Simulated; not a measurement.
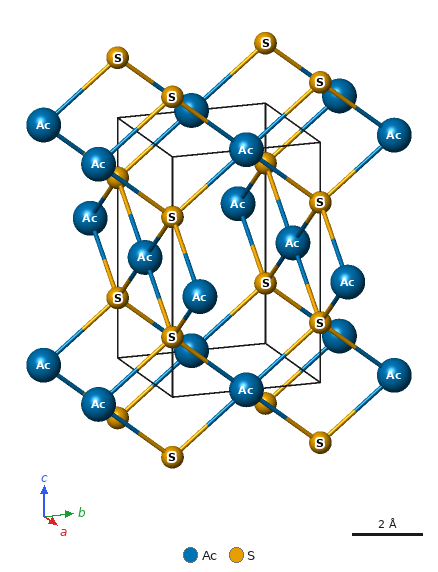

This is the input geometry for a relaxation of crystalline AcS (built on the PtS type) (coarse preliminary run). A ball-and-stick model of the cell of the calculation, seen slightly off an axis.

Case: volume 37.666 Å^3/atom.

All numbers below come from DFT PBEsol, scalar-relativistic, plane waves, PAW.

Input file:
```yaml
crystal:
  lattice:
    - [4.5694897468, 0.0, 0.0]
    - [0.0, 4.5694897468, 0.0]
    - [0.0, 0.0, 7.2156337736]
  atoms:
    - { symbol: Ac, position: [0.0, 0.5, 0.0] }
    - { symbol: Ac, position: [0.5, 0.0, 0.5] }
    - { symbol: S, position: [0.0, 0.0, 0.25] }
    - { symbol: S, position: [0.0, 0.0, 0.75] }
basis:
  ecutwfc: 600
  ecutrho_ratio: 5
kpoints:
  mp_grid: { grid: [4, 4, 4] }
hamiltonian:
  xc: pbesol
scf:
  occupations: { method: gaussian, width: 0.05 }
output:
  forces: true
  stress: true
  eigenvalues: true
relax:
  f_tol: 0.04
  max_steps: 40
  cell: { stress_tol: 0.4, fix: [volume] }
```

Run as
```bash
dft run input.yaml --threads 4 --pin off --max-ram 4096MiB --backend cpu --events-out ev --progress --plain --runs-dir out
```

### What does the optimiser find from here?

The energy falls by 0.8 meV per atom in 1 accepted move (2 points after the start). All forces vanish by symmetry, so only the cell relaxes. Pressure: −0.05 GPa at the start and −0.14 GPa at the end. The SCF was repeated once at an unchanged geometry on a basis and grid sized afresh for the cell, which shifted the energy by less than 0.05 meV per atom at most. The atoms keep their places relative to the cell (all moves are under 0.005 Å). The drawn cell changes at constant volume: a = b 4.569 → 4.546 Å (−0.5 %), c 7.216 → 7.291 Å (+1.0 %). The space group stays P4_2/mmc (No. 131). The run took about 40 core-seconds on a shared host.

The structure at the end:

```xyz
4
Lattice="4.5459 0.0000 0.0000 0.0000 4.5459 0.0000 0.0000 0.0000 7.2906" Properties=species:S:1:pos:R:3 pbc="T T T"
Ac    0.0000    2.2730    7.2906
Ac    2.2730    0.0000    3.6453
S     0.0000    0.0000    1.8226
S     0.0000    0.0000    5.4679
```

After the run, drawn alike:

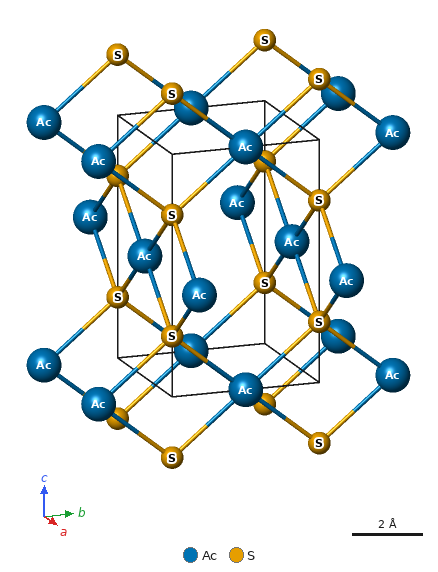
